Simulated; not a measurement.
# Sn3As2: one candidate of a structure search, part 2 of 3

The task: take a trial cell of Sn3As2 to zero force and stress.

DFT PBE, scalar-relativistic, plane waves, PAW.

## 3. Coarse relaxation

Input file input.yaml:

```yaml
crystal:
  lattice:
    - [2.0935, 1.20868279, 8.32046448]
    - [-2.0935, 1.20868279, 8.32046448]
    - [0.0, -2.41736558, 8.32046448]
  atoms:
    - { symbol: Sn, position: [0.70064986, 0.70064986, 0.70064986] }
    - { symbol: Sn, position: [0.29935014, 0.29935014, 0.29935014] }
    - { symbol: Sn, position: [0.5, 0.5, 0.5] }
    - { symbol: As, position: [0.59767083, 0.59767083, 0.59767083] }
    - { symbol: As, position: [0.40232917, 0.40232917, 0.40232917] }
basis:
  ecutwfc: 420
kpoints:
  mp_grid: { grid: [6, 6, 6] }
hamiltonian:
  xc: pbe
scf:
  occupations: { method: gaussian, width: 0.1 }
  lower_state_search: "off"
output:
  forces: true
  stress: true
  eigenvalues: true
relax:
  adjacent_minimum: "off"
  f_tol: 0.04
  max_steps: 70
  cell: { stress_tol: 0.4 }
```

Started as:

```
$ dft run input.yaml --threads 1 --pin off --max-ram 2560MiB --backend cpu --events-out ev --progress --plain --runs-dir out
```

The program printed:

```text
Warning: RAYON_NUM_THREADS=1 ignored (pool sized by the plan → 1); use --threads N
basis.fft_grid_basis auto: the FFT boxes are laid along the combinations [[1, 0, -1], [0, 1, -1], [0, 0, 1]] of the cell's own vectors, 4.187, 4.187 and 8.665 Å long. The dense box has 30×30×60 points. Along the cell's own vectors, as sized, it would have 60×60×60, 4.00 times as many. Of the 12 symmetry operations that the crystal satisfies within crystal.symmetry.tolerance (time reversal apart; of a slab, those that keep its plane) the dense box along the cell's own vectors carries 12, and the one as laid loses 8 of those. basis.fft_grid_basis: typed keeps the cell's own vectors: state it where this run's energies or levels are differenced outside the engine with another run's, or held beside a run that keeps those vectors.
Engine: dft, x86_64-unknown-linux-gnu
Pseudopotentials: kind: paw
Pseudopotential: Sn, paw, valence charge 14, recommended cutoff 420 eV (normal), Sn.paw
Pseudopotential: As, paw, valence charge 15, recommended cutoff 420 eV (normal), As.paw
Functional definition: PBE
  parameter kappa = 0.804
  parameter beta = 0.06672455060314922
  exchange = pbe_x(kappa = kappa, mu = beta*pi^2/3)
  correlation = pbe_c(beta = beta)
Crystal: 5 atoms, lattice volume = 126.323 Å³
Basis set: ecut = 420 eV, 2451 PW (Γ), FFT grids on a1−a3, a2−a3, a3, exchange–correlation on 60×60×120 points (8 copies of the dense FFT grid, shifted against one another)
Bands: 44, of which v1, the nominal top of the filled ones, is band 36 counted from 1 (35 counted from 0)
Symmetry: 12 space group operations
Space group: R-3m (ITA 166), of the structure as read, at distance tolerance 5.0e-5 Å
k-points: 32 of 216
Non-local potential: Sn, projectors of the file, l = 0: 2, l = 1: 2, l = 2: 2, l = 3: 2
Non-local potential: As, projectors of the file, l = 0: 2, l = 1: 2, l = 2: 3, l = 3: 1
PAW form: soft (Blöchl's): semilocal exchange-correlation on the pseudo side does not see the compensation charge
PAW one-centre angular grid: Sn, 590 points (default); XC on 64 Gauss nodes
PAW one-centre angular grid: As, 590 points (default); XC on 64 Gauss nodes
Initial density: superposition of atomic densities (neutral atoms: chi_scale 0, normalization atom), corrected by the library's trained network
Initial wavefunctions: pseudopotential atomic-orbital guess
Functional: x = pbe(κ = 0.804, μ = 0.2195149727645171), c = pbe(β = 0.06672455060314922)
SCF iter   1: F=—  HF=-27780.004567 eV  |F-HF|=—  |Δ(HF+E_count)|=         —  Δρ=3.17e-3  dr2=4.53e-2  ethr=1.77e-3  ⟨swp⟩=8.1  Hψ=6396  notcnv=0
preconditioner: auto → LDOS  [metal: Δε(μ)=0.047 eV  Ē_g=18.222 eV  σ=0.100 eV  W_gap=0.26  n_scr=36 (ndim 8)  ℏωp=23.8 eV  f_vac=0.023  D(μ)=2.60/eV (n_scr^D=16)  β→1.0]
SCF iter   2: F=—  HF=-27779.995057 eV  |F-HF|=—  |Δ(HF+E_count)|=   9.51e-3  Δρ=1.47e-3  dr2=4.58e-3  ethr=6.30e-5  ⟨swp⟩=2.0  Hψ=2082  notcnv=0  defer=52
SCF iter   3: F=—  HF=-27779.994930 eV  |F-HF|=—  |Δ(HF+E_count)|=   1.26e-4  Δρ=6.43e-4  dr2=1.96e-3  ethr=6.36e-6  ⟨swp⟩=2.0  Hψ=2486  notcnv=0  defer=52
SCF iter   4: F=—  HF=-27779.994618 eV  |F-HF|=—  |Δ(HF+E_count)|=   3.12e-4  Δρ=2.55e-4  dr2=2.57e-4  ethr=2.72e-6  ⟨swp⟩=2.5  Hψ=1892  notcnv=0  defer=52
SCF iter   5: F=—  HF=-27779.994573 eV  |F-HF|=—  |Δ(HF+E_count)|=   4.54e-5  Δρ=8.17e-5  dr2=2.32e-5  ethr=3.56e-7  ⟨swp⟩=2.0  Hψ=2144  notcnv=0  defer=52
SCF iter   6: F=—  HF=-27779.994564 eV  |F-HF|=—  |Δ(HF+E_count)|=   9.08e-6  Δρ=1.41e-5  dr2=3.81e-7  ethr=3.23e-8  ⟨swp⟩=2.0  Hψ=2166  notcnv=0  defer=52
SCF iter   7: F=-27779.994564 eV  HF=-27779.994564 eV  |F-HF|=8.03e-9  |Δ(HF+E_count)|=   2.92e-7  Δρ=4.00e-6  dr2=2.79e-8  ethr=1.39e-10  ⟨swp⟩=10.2  Hψ=6288  notcnv=0
SCF 1 converged in 7 iterations: F = -27779.994564 eV  dr2 = 2.79e-8
relax step   1: F+E_penalty+E_count = -27779.99456403 eV  Δ(F+E_penalty+E_count) = +0.000e0 eV  max|allowed force component| = 2.372e0 eV/Å  Δτ_max = 0.0000 Å  P = +26.354 GPa  Ω = 126.323 Å³  (7 SCF iters, dr2 threshold 1.00e-7 eV, accepted)
Crystal: 5 atoms, lattice volume = 139.838 Å³
Basis set: ecut = 420 eV, 2729 PW (Γ), FFT grids on a1−a3, a2−a3, a3, exchange–correlation on 60×60×120 points (8 copies of the dense FFT grid, shifted against one another)
Initial density: handed on by an earlier stage of this run
Initial wavefunctions: those handed on with the density
iter 1 solved again at ethr=6.44e-5 eV; its pass at ethr=3.10e-3 eV (dr2=4.64e-2 eV) is discarded
SCF iter   1: F=—  HF=-27782.071611 eV  |F-HF|=—  |Δ(HF+E_count)|=         —  Δρ=4.29e-3  dr2=4.56e-2  ethr=6.44e-5  ⟨swp⟩=1.2  Hψ=8323  notcnv=0
preconditioner: auto → LDOS  [metal: Δε(μ)=0.096 eV  Ē_g=17.803 eV  σ=0.100 eV  W_gap=0.44  n_scr=36 (ndim 8)  ℏωp=22.6 eV  f_vac=0.039  D(μ)=2.11/eV (n_scr^D=4)  β→1.0]
SCF iter   2: F=—  HF=-27782.071571 eV  |F-HF|=—  |Δ(HF+E_count)|=   3.97e-5  Δρ=2.89e-3  dr2=3.61e-2  ethr=6.33e-5  ⟨swp⟩=2.2  Hψ=2504  notcnv=0
SCF iter   3: F=—  HF=-27782.064818 eV  |F-HF|=—  |Δ(HF+E_count)|=   6.75e-3  Δρ=6.63e-4  dr2=1.55e-3  ethr=5.01e-5  ⟨swp⟩=2.0  Hψ=2479  notcnv=0
SCF iter   4: F=—  HF=-27782.064517 eV  |F-HF|=—  |Δ(HF+E_count)|=   3.01e-4  Δρ=1.29e-4  dr2=5.23e-5  ethr=2.16e-6  ⟨swp⟩=2.0  Hψ=2558  notcnv=0
SCF iter   5: F=—  HF=-27782.064496 eV  |F-HF|=—  |Δ(HF+E_count)|=   2.13e-5  Δρ=5.14e-5  dr2=5.04e-6  ethr=7.27e-8  ⟨swp⟩=2.0  Hψ=2564  notcnv=0
SCF iter   6: F=-27782.064497 eV  HF=-27782.064497 eV  |F-HF|=6.64e-8  |Δ(HF+E_count)|=   1.49e-6  Δρ=1.44e-5  dr2=4.32e-7  ethr=6.94e-10  ⟨swp⟩=5.0  Hψ=7412  notcnv=0
SCF 2 converged in 6 iterations: F = -27782.064497 eV  dr2 = 4.32e-7
relax step   2: F+E_penalty+E_count = -27782.06449730 eV  Δ(F+E_penalty+E_count) = -2.070e0 eV  max|allowed force component| = 5.810e-1 eV/Å  Δτ_max = 0.0794 Å  P = +13.825 GPa  Ω = 139.838 Å³  energy of the carried Pulay correction = -4.446e-3 eV  (6 SCF iters, dr2 threshold 5.00e-7 eV, accepted)
Crystal: 5 atoms, lattice volume = 152.783 Å³
Basis set: ecut = 420 eV, 3001 PW (Γ), FFT grids on a1−a3, a2−a3, a3, exchange–correlation on 60×60×120 points (8 copies of the dense FFT grid, shifted against one another)
iter 1 solved again at ethr=1.41e-5 eV; its pass at ethr=3.10e-3 eV (dr2=1.02e-2 eV) is discarded
SCF iter   1: F=—  HF=-27783.031200 eV  |F-HF|=—  |Δ(HF+E_count)|=         —  Δρ=2.18e-3  dr2=1.00e-2  ethr=1.41e-5  ⟨swp⟩=2.0  Hψ=8542  notcnv=0
preconditioner: auto → LDOS  [metal: Δε(μ)=0.027 eV  Ē_g=17.466 eV  σ=0.100 eV  W_gap=0.15  n_scr=36 (ndim 8)  ℏωp=21.7 eV  f_vac=0.062  D(μ)=2.20/eV (n_scr^D=4)  β→1.0]
SCF iter   2: F=—  HF=-27783.030635 eV  |F-HF|=—  |Δ(HF+E_count)|=   5.65e-4  Δρ=6.60e-4  dr2=1.36e-3  ethr=1.39e-5  ⟨swp⟩=2.0  Hψ=2528  notcnv=0
SCF iter   3: F=—  HF=-27783.030734 eV  |F-HF|=—  |Δ(HF+E_count)|=   9.87e-5  Δρ=4.48e-4  dr2=6.77e-4  ethr=1.89e-6  ⟨swp⟩=2.0  Hψ=2565  notcnv=0
SCF iter   4: F=—  HF=-27783.030491 eV  |F-HF|=—  |Δ(HF+E_count)|=   2.42e-4  Δρ=5.81e-5  dr2=1.31e-5  ethr=9.40e-7  ⟨swp⟩=2.0  Hψ=2562  notcnv=0
SCF iter   5: F=—  HF=-27783.030488 eV  |F-HF|=—  |Δ(HF+E_count)|=   3.44e-6  Δρ=2.54e-5  dr2=1.57e-6  ethr=1.82e-8  ⟨swp⟩=2.0  Hψ=2571  notcnv=0
SCF iter   6: F=-27783.030488 eV  HF=-27783.030488 eV  |F-HF|=2.47e-10  |Δ(HF+E_count)|=   2.30e-7  Δρ=4.80e-6  dr2=4.21e-8  ethr=6.94e-10  ⟨swp⟩=7.2  Hψ=6650  notcnv=0
SCF 3 converged in 6 iterations: F = -27783.030488 eV  dr2 = 4.21e-8
relax step   3: F+E_penalty+E_count = -27783.03048761 eV  Δ(F+E_penalty+E_count) = -9.660e-1 eV  max|allowed force component| = 4.145e-1 eV/Å  Δτ_max = 0.0259 Å  P = +6.613 GPa  Ω = 152.783 Å³  energy of the carried Pulay correction = -8.303e-3 eV  (6 SCF iters, dr2 threshold 5.00e-7 eV, accepted)
[... from here on, the SCF cycles and remarks between the steps are left out ...]
relax step   4: F+E_penalty+E_count = -27783.46302527 eV  Δ(F+E_penalty+E_count) = -4.325e-1 eV  max|allowed force component| = 3.659e-1 eV/Å  Δτ_max = 0.0435 Å  P = +2.253 GPa  Ω = 162.728 Å³  energy of the carried Pulay correction = -1.103e-2 eV  (6 SCF iters, dr2 threshold 5.00e-7 eV, accepted)
relax step   5: F+E_penalty+E_count = -27783.69151620 eV  Δ(F+E_penalty+E_count) = -2.285e-1 eV  max|allowed force component| = 3.331e-1 eV/Å  Δτ_max = 0.0969 Å  P = +0.813 GPa  Ω = 160.852 Å³  energy of the carried Pulay correction = -1.053e-2 eV  (7 SCF iters, dr2 threshold 5.00e-7 eV, accepted)
relax step   6: F+E_penalty+E_count = -27783.86679345 eV  Δ(F+E_penalty+E_count) = -1.753e-1 eV  max|allowed force component| = 5.979e-1 eV/Å  Δτ_max = 0.1078 Å  P = -0.672 GPa  Ω = 156.924 Å³  energy of the carried Pulay correction = -9.464e-3 eV  (6 SCF iters, dr2 threshold 5.00e-7 eV, accepted)
relax step   7: F+E_penalty+E_count = -27783.91745549 eV  Δ(F+E_penalty+E_count) = -5.066e-2 eV  max|allowed force component| = 8.527e-1 eV/Å  Δτ_max = 0.0818 Å  P = -1.278 GPa  Ω = 150.562 Å³  energy of the carried Pulay correction = -7.667e-3 eV  (6 SCF iters, dr2 threshold 5.00e-7 eV, accepted)
relax step   8: F+E_penalty+E_count = -27784.01578399 eV  Δ(F+E_penalty+E_count) = -9.833e-2 eV  max|allowed force component| = 1.465e-1 eV/Å  Δτ_max = 0.0531 Å  P = -0.113 GPa  Ω = 151.951 Å³  energy of the carried Pulay correction = -8.066e-3 eV  (6 SCF iters, dr2 threshold 5.00e-7 eV, accepted)
relax step   9: F+E_penalty+E_count = -27784.02052225 eV  Δ(F+E_penalty+E_count) = -4.738e-3 eV  max|allowed force component| = 4.934e-2 eV/Å  Δτ_max = 0.0112 Å  P = -0.308 GPa  Ω = 151.437 Å³  energy of the carried Pulay correction = -7.919e-3 eV  (4 SCF iters, dr2 threshold 5.00e-7 eV, accepted)
relax step  10: F+E_penalty+E_count = -27784.01906118 eV  Δ(F+E_penalty+E_count) = +1.461e-3 eV  max|allowed force component| = 4.635e-2 eV/Å  Δτ_max = 0.0216 Å  P = +0.338 GPa  Ω = 149.796 Å³  energy of the carried Pulay correction = -7.445e-3 eV  (5 SCF iters, dr2 threshold 5.00e-7 eV, rejected (line search))
relax step  11: F+E_penalty+E_count = -27784.02181027 eV  Δ(F+E_penalty+E_count) = -1.288e-3 eV  max|allowed force component| = 1.093e-3 eV/Å  Δτ_max = 0.0061 Å  P = +0.032 GPa  Ω = 150.727 Å³  energy of the carried Pulay correction = -7.714e-3 eV  (6 SCF iters, accepted)
relax step  12: F+E_penalty+E_count = -27784.18813020 eV  Δ(F+E_penalty+E_count) = -1.663e-1 eV  max|allowed force component| = 7.734e-3 eV/Å  Δτ_max = 0.0000 Å  P = +1.437 GPa  Ω = 150.727 Å³  stress off target by 3.95e0 GPa  SCF on the basis re-selected at this cell (its energy is not comparable with the rows above)  (7 SCF iters)
relax step  13: F+E_penalty+E_count = -27784.23974101 eV  Δ(F+E_penalty+E_count) = -5.161e-2 eV  max|allowed force component| = 3.999e-3 eV/Å  Δτ_max = 0.0196 Å  P = +0.801 GPa  Ω = 152.301 Å³  energy of the carried Pulay correction = -3.224e-4 eV  (5 SCF iters, dr2 threshold 5.00e-7 eV, accepted)
relax step  14: F+E_penalty+E_count = -27784.26162416 eV  Δ(F+E_penalty+E_count) = -2.188e-2 eV  max|allowed force component| = 7.089e-2 eV/Å  Δτ_max = 0.0470 Å  P = +0.215 GPa  Ω = 155.313 Å³  energy of the carried Pulay correction = -9.450e-4 eV  (6 SCF iters, dr2 threshold 5.00e-7 eV, accepted)
relax step  15: F+E_penalty+E_count = -27784.26343684 eV  Δ(F+E_penalty+E_count) = -1.813e-3 eV  max|allowed force component| = 1.480e-3 eV/Å  Δτ_max = 0.0136 Å  P = +0.021 GPa  Ω = 155.264 Å³  energy of the carried Pulay correction = -9.434e-4 eV  (5 SCF iters, dr2 threshold 5.00e-7 eV, accepted)
Basis set: ecut = 420 eV, 3025 PW (Γ), FFT grids on a1−a3, a2−a3, a3, exchange–correlation on 54×54×160 points (8 copies of the dense FFT grid, shifted against one another)
iter 1 solved again at ethr=4.62e-7 eV; its pass at ethr=3.10e-3 eV (dr2=3.33e-4 eV) is discarded
SCF iter   1: F=—  HF=-27784.264344 eV  |F-HF|=—  |Δ(HF+E_count)|=         —  Δρ=4.38e-5  dr2=4.52e-7  ethr=4.62e-7  ⟨swp⟩=3.0  Hψ=8624  notcnv=0
eigensolver tolerance schedule: the retry pair's looser diagonalisation over-reported the residual by 735.12 of it (diagonalisation noise at 0.12 of the residual, at the tolerance the schedule requests for it); recorded, not acted on — ethr = c·dr2/N_el stays at c = 1.0e-1
preconditioner: auto → LDOS  [metal: Δε(μ)=0.071 eV  Ē_g=17.368 eV  σ=0.100 eV  W_gap=0.36  n_scr=44 (ndim 8)  ℏωp=21.5 eV  f_vac=0.023  D(μ)=2.64/eV (n_scr^D=6)  β→1.0]
SCF iter   2: F=—  HF=-27784.264362 eV  |F-HF|=—  |Δ(HF+E_count)|=   1.73e-5  Δρ=1.15e-5  dr2=1.55e-7  ethr=6.28e-10  ⟨swp⟩=3.0  Hψ=2648  notcnv=0
SCF iter   3: F=—  HF=-27784.264361 eV  |F-HF|=—  |Δ(HF+E_count)|=   2.23e-7  Δρ=3.00e-6  dr2=1.11e-8  ethr=2.15e-10  ⟨swp⟩=2.0  Hψ=2559  notcnv=0
SCF iter   4: F=-27784.264362 eV  HF=-27784.264362 eV  |F-HF|=1.38e-10  |Δ(HF+E_count)|=   1.94e-8  Δρ=7.58e-7  dr2=9.65e-10  ethr=4.44e-12  ⟨swp⟩=7.0  Hψ=6341  notcnv=0
SCF 16 converged in 4 iterations: F = -27784.264362 eV  dr2 = 9.65e-10
relax step  16: F+E_penalty+E_count = -27784.26436152 eV  Δ(F+E_penalty+E_count) = -9.247e-4 eV  max|allowed force component| = 1.532e-3 eV/Å  Δτ_max = 0.0000 Å  P = +0.016 GPa  Ω = 155.264 Å³  stress off target by 3.90e-2 GPa  SCF on the basis re-selected at this cell (its energy is not comparable with the rows above)  (4 SCF iters)
basis re-selected at this cell: Δ(F+E_penalty+E_count) = -9.247e-4 eV, ΔP = -0.005 GPa vs the last step (what re-selecting the basis moved, of the pressure what is left beyond the Pulay correction that the steps carried, after the strain that the cell walked since its last selection, with what the two solves' SCF thresholds leave and, on support functions, any second-order correction that the steps lacked; it is no measure of the basis error at this ecutwfc). The dense FFT grid was sized anew with the basis: this SCF ran on 27×27×80 points, the steps before it on 27×27×75, so part of this shift can come from that change (see relax.cell in the input reference). This SCF's stress stands 3.90e-2 GPa from its target on what of the cell is left free (relax.cell.stress_tol is 4.00e-1 GPa) and its largest allowed force component is 1.53e-3 eV/Å (relax.f_tol is 4.00e-2 eV/Å): within both
SCF converged after 4 iterations
Free energy (F): -27784.264362 eV
Harris-Foulkes:  -27784.264362 eV  (|F-HF|=1.38e-10)
Internal energy: -27784.251147 eV  (E = F + TS)
E sigma→0 (E₀):  -27784.257754 eV
Entropy (-TS):   -0.013215 eV (-2.643 meV/atom)
Fermi energy:    7.407113 eV
--- Per-component energies (eV) ---
  E_band       = -910.203613
  E_kinetic    = 761.528963
  E_local      = -7531.100833  (includes V_loc(G=0)·N_el)
  E_nonlocal   = -1438.893019
  E_hartree    = 4169.642378
  E_xc         = -1304.059448
  E_vxc        = -443.464011  (∫ρ·V_xc dr)
  E_paw        = -16076.765105  (= ΣΔE_a)
  E_vpaw       = -597.561310  (= ΣTr[D̂ρ^β])
  E_aug_tail   = 0.000014  (compensation charges beyond the density's cutoff)
  E_ewald      = -6364.604097
  E_smearing   = -0.013215  (= −TS)
  E_closure    = -0.000000  (closes the sum)
  Σ components = -27784.264362   (vs F -27784.264362, Δ=0.00e0)
--- Forces (eV/Å), atoms counted from 1 ---
  atom   1  Sn    -0.00000000     0.00000000     0.00117031
  atom   2  Sn     0.00000000    -0.00000000    -0.00117031
  atom   3  Sn     0.00000000     0.00000000     0.00000000
  atom   4  As    -0.00000000     0.00000000    -0.00153219
  atom   5  As     0.00000000    -0.00000000     0.00153219
  max |Σ_I F_I| component: 9.25e-18 eV/Å
--- Stress (GPa, compression-positive) ---
        0.038977      -0.000000       0.000000
       -0.000000       0.038977      -0.000000
        0.000000      -0.000000      -0.029665
  P = ⅓ Tr σ = 0.0161 GPa (0.161 kbar)
--- Band table (eV; the first three rows and the last of 32) ---
  k-point 0: bands = ["-27.7778", "-27.7776", "-27.7633", "-27.7633", "-27.7633", "-27.7633", "-27.7188", "-27.7188", "-27.7188", "-27.7188", "-14.0392", "-14.0392", "-14.0312", "-13.9974", "-13.9974", "-13.7441", "-13.7441", "-13.7308", "-13.7308", "-13.7179", "-13.7179", "-13.7115", "-13.7018", "-13.6774", "-13.6774", "-4.5853", "-4.3447", "-0.6918", "1.6016", "2.0871", "6.8641", "7.1003", "7.1003", "7.1615", "7.1615", "7.5626", "9.2567", "10.6540", "10.9041", "10.9041", "10.9920", "10.9920", "11.7387", "11.7387"]
  k-point 1: bands = ["-27.7777", "-27.7774", "-27.7634", "-27.7634", "-27.7633", "-27.7633", "-27.7188", "-27.7188", "-27.7185", "-27.7185", "-14.0399", "-14.0333", "-14.0276", "-13.9998", "-13.9980", "-13.7492", "-13.7375", "-13.7362", "-13.7266", "-13.7222", "-13.7166", "-13.7023", "-13.7015", "-13.6788", "-13.6765", "-4.3190", "-4.0895", "-0.4457", "1.6555", "2.1553", "5.0681", "5.4118", "6.6172", "6.7420", "7.6080", "7.8623", "9.2986", "9.4959", "10.6126", "10.6269", "10.8792", "11.1586", "12.0031", "12.3493"]
  k-point 2: bands = ["-27.7773", "-27.7771", "-27.7635", "-27.7635", "-27.7633", "-27.7633", "-27.7188", "-27.7188", "-27.7178", "-27.7178", "-14.0425", "-14.0217", "-14.0195", "-14.0045", "-13.9992", "-13.7612", "-13.7462", "-13.7314", "-13.7269", "-13.7203", "-13.7054", "-13.7045", "-13.6881", "-13.6770", "-13.6742", "-3.6293", "-3.4395", "0.1157", "1.3517", "1.6529", "3.9759", "4.3190", "5.9206", "6.1098", "6.3265", "7.3915", "8.0468", "8.4890", "9.9720", "10.1823", "10.7472", "11.1190", "11.7128", "13.0321"]
  k-point 31: bands = ["-27.7778", "-27.7776", "-27.7633", "-27.7633", "-27.7633", "-27.7633", "-27.7188", "-27.7188", "-27.7188", "-27.7188", "-14.0392", "-14.0392", "-14.0312", "-13.9974", "-13.9974", "-13.7441", "-13.7441", "-13.7308", "-13.7308", "-13.7179", "-13.7179", "-13.7115", "-13.7018", "-13.6774", "-13.6774", "-4.5359", "-4.4073", "-0.3415", "0.4687", "3.5525", "5.2569", "7.0281", "7.0281", "7.2453", "7.2453", "8.8056", "8.8996", "10.6035", "10.6035", "11.0603", "11.3158", "11.3158", "11.7416", "11.7416"]
--- Relaxed structure (14 steps of the walk, 13 accepted, 2 SCFs on fresh bases) ---
  F+E_penalty+E_count = -27784.26436152 eV   max|allowed force component| = 1.532e-3 eV/Å   (the final SCF, on the basis selected at the relaxed cell)
  cell:  # Å, volume = 155.2642 Å³
    - [2.004627912263328, 1.1573724647702703, 11.153548078931339]
    - [-2.004627912263328, 1.1573724647702703, 11.153548078931339]
    - [9.177354813380218e-17, -2.3147449295405407, 11.153548078931339]
  atoms:
    - { symbol: Sn, position: [0.7082978737268739, 0.7082978737268738, 0.708297873726874] }
    - { symbol: Sn, position: [0.29170212627312625, 0.2917021262731262, 0.29170212627312625] }
    - { symbol: Sn, position: [0.5, 0.49999999999999994, 0.5] }
    - { symbol: As, position: [0.5839304588385799, 0.5839304588385797, 0.5839304588385799] }
    - { symbol: As, position: [0.41606954116142003, 0.41606954116142, 0.4160695411614201] }
```

Run time: 88 s. Hardware: 1 thread of Intel Xeon 6975P-C (Granite Rapids), shared host; peak memory 0.56 GiB.

Step by step:

```
step  energy from step 1 (eV/cell)  largest force component (eV/Å)  pressure (GPa)  volume (Å³)
   1                        0.0000                          2.3722           26.35       126.32
   2                       -2.0699                          0.5810           13.82       139.84
   3                       -3.0359                          0.4145            6.61       152.78
   4                       -3.4685                          0.3659            2.25       162.73
   5                       -3.6970                          0.3331            0.81       160.85
   6                       -3.8722                          0.5979           -0.67       156.92
   7                       -3.9229                          0.8527           -1.28       150.56
   8                       -4.0212                          0.1465           -0.11       151.95
   9                       -4.0260                          0.0493           -0.31       151.44
  10                       -4.0245                          0.0464            0.34       149.80
  11                       -4.0272                          0.0011            0.03       150.73
  12                       -4.1936                          0.0077            1.44       150.73
  13                       -4.2452                          0.0040            0.80       152.30
  14                       -4.2671                          0.0709            0.22       155.31
  15                       -4.2689                          0.0015            0.02       155.26
  16                       -4.2698                          0.0015            0.02       155.26
```

Step 1 is the start. Steps 12, 16 each repeat the geometry before them on a plane-wave basis chosen anew, so the energy can jump there without any move. Step 10 was tried and not accepted.

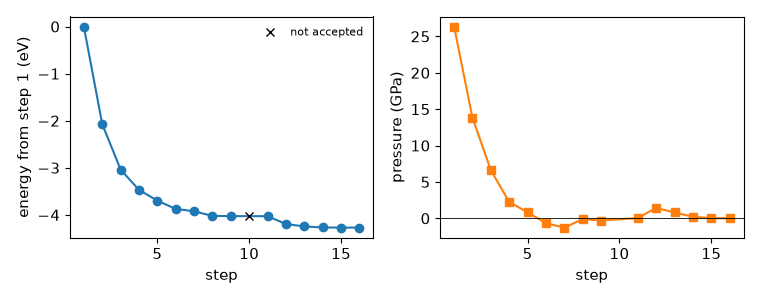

Energy and pressure along the relaxation.

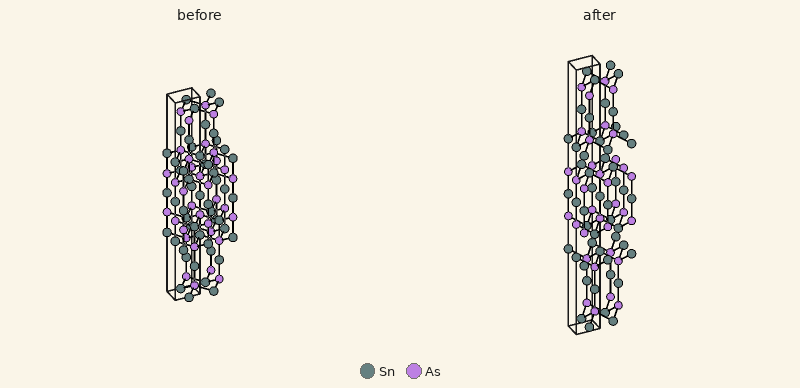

The structure before (left) and after (right) the relaxation, drawn at the same scale.

Lengths and angles in the start's conventional setting:

|  | before | after | change |
| --- | --- | --- | --- |
| a (Å) | 4.187 | 4.009 | -4.2 % |
| b (Å) | 4.187 | 4.009 | -4.2 % |
| c (Å) | 24.961 | 33.461 | +34.0 % |
| volume (Å³/atom) | 25.26 | 31.05 | +22.9 % |
| shortest distance (Å) | 2.438 | 2.693 | +10.4 % |
| space group (0.01 Å) | R-3m | R-3m | same |

The end holds layers, chains or molecules that no bond joins, and this functional has no dispersion term, so the space between them comes out too large.

The run keeps the 12 symmetry operations of the start, so it could not have lowered the symmetry.

[end of part 2 of 3]
